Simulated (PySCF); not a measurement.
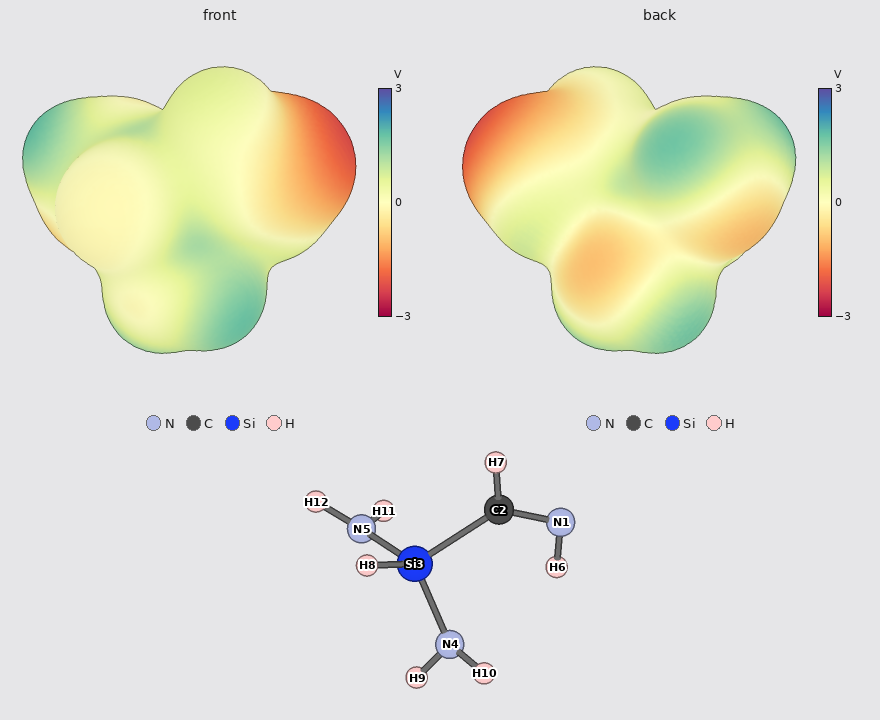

Figure. CH₇N₃Si. The molecular electrostatic potential painted on the density surface at 0.002 e/bohr³, seen from the front and from behind; red is negative and blue positive. The bare structure is drawn below in the same view.

Geometry: PBE0-D3(BJ)/def2-SVP.

Method: PySCF, PBE0/pcSseg-1, SCF density, gas phase, non-relativistic.

```yaml
atoms:
  - { symbol: N, position_ang: [-2.0852, -0.9724, 0.3189] }
  - { symbol: C, position_ang: [-1.1838, -0.9129, -0.5815] }
  - { symbol: Si, position_ang: [0.5252, -0.1214, -0.3176] }
  - { symbol: N, position_ang: [0.7032, -0.1727, 1.4050] }
  - { symbol: N, position_ang: [0.6477, 1.5317, -0.7958] }
  - { symbol: H, position_ang: [-1.7105, -0.5680, 1.1905] }
  - { symbol: H, position_ang: [-1.4585, -1.3157, -1.5773] }
  - { symbol: H, position_ang: [1.5386, -0.8385, -1.1569] }
  - { symbol: H, position_ang: [1.4075, 0.4227, 1.8278] }
  - { symbol: H, position_ang: [0.6354, -1.0566, 1.8985] }
  - { symbol: H, position_ang: [-0.0723, 2.2002, -0.5454] }
  - { symbol: H, position_ang: [1.0928, 1.7764, -1.6717] }
```

Q: Where is the surface potential most negative and most positive?

A: The most negative region (about −2.2 V, or −51 kcal/mol for a unit charge) lies over N1, the most positive (about +1.7 V, or +39 kcal/mol for a unit charge) over H10, H11 and H12. N1 is a likely acceptor of a hydrogen bond.

Q: What dipole moment does the calculation give?

A: Its dipole moment is 2.77 D.

Timing: the PBE0/pcSseg-1 NMR shielding run behind this (12 atoms in its input) needed 22 s of wall time on one thread of Arm Neoverse N1, with a peak memory of 0.65 GiB. The host was shared with other jobs, which can slow a run.
